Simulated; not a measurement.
# CoSn2: geometry relaxation

System: CoSn2 (I4/mmm, 6 atoms in the cell).
Method: DFT, PBE, plane waves, PAW.

The structure was made by a generator, so it may or may not be a known phase.

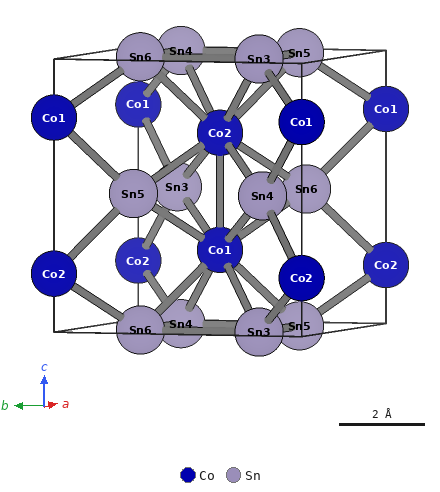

*The structure as given in the input (ball-and-stick view of the cell 2 times as large as that of the calculation, set on its symmetry axes, seen at an oblique angle; atoms are numbered from 1 in the order of the input).*

**Input**
```yaml
crystal:
  lattice:
    - [-3.0893665839, 3.0893665839, 3.2298033685]
    - [3.0893665839, -3.0893665839, 3.2298033685]
    - [3.0893665839, 3.0893665839, -3.2298033685]
  atoms:
    - { symbol: COx, position: [0.7857251475, 0.7857251475, 0.0] }
    - { symbol: Co, position: [0.2142748525, 0.2142748525, 0.0] }
    - { symbol: Sn, position: [0.2605643554, 0.2605643554, 0.5211287107] }
    - { symbol: Sn, position: [0.7394356446, 0.7394356446, 0.4788712893] }
    - { symbol: Sn, position: [0.2605643554, 0.7394356446, 0.0] }
    - { symbol: Sn, position: [0.7394356446, 0.2605643554, 0.0] }
basis:
  ecutwfc: 420
kpoints:
  mp_grid: { grid: [8, 8, 8] }
hamiltonian:
  xc: pbe
scf:
  occupations: { method: gaussian, width: 0.1 }
  max_iter: 100
output:
  forces: true
  eigenvalues: true
  stress: true
relax:
  adjacent_minimum: "off"
  f_tol: 0.01
  max_steps: 80
  cell: { stress_tol: 0.05 }
```

Machine: 4 threads of AMD EPYC (Zen 5), 32 GiB of memory available, shared host.

Run as:
```bash
dft run input.yaml --threads 4 --pin off --max-ram 8192MiB --backend cpu --events-out ev --progress --plain --runs-dir out
```

**Output**
```
Error: YAML parse error: error: line 7 column 17: `COx` is not an element symbol (H … Og, case-exact)
 --> <input>:7:17
  |
5 |     - [3.0893665839, 3.0893665839, -3.2298033685]
6 |   atoms:
7 |     - { symbol: COx, position: [0.7857251475, 0.7857251475, 0.0] }
  |                 ^ `COx` is not an element symbol (H … Og, case-exact)
8 |     - { symbol: Co, position: [0.2142748525, 0.2142748525, 0.0] }
9 |     - { symbol: Sn, position: [0.2605643554, 0.2605643554, 0.5211287107] }
  |
```

**Outcome**

| quantity | value |
| --- | --- |
| outcome | refused by the program |
| space group (tolerance 0.01 Å) | I4/mmm (139) |

**What went wrong**

A setting was made wrong on purpose: an unknown element (`crystal.atoms[0].symbol`). The program refused the input: “YAML parse error: error: line 7 column 17: `COx` is not an element symbol (H … Og, case-exact) --> <input>:7:17 | 5 | - [3.0893665839, 3.0893665839, -3.2298033685] 6 | atoms: 7 | - { symbol: COx, position: [0.7857251475, 0.7857251475, 0.0] } | ^ `COx` is not an element symbol (H … Og, case-exact) 8 | - { symbol: Co, …”

Cost: the run behind this (6 atoms in its input) lasted 0.02 s of wall time on 4 threads of AMD EPYC 9R45 (Zen 5). The machine was shared, and the program was a development build.
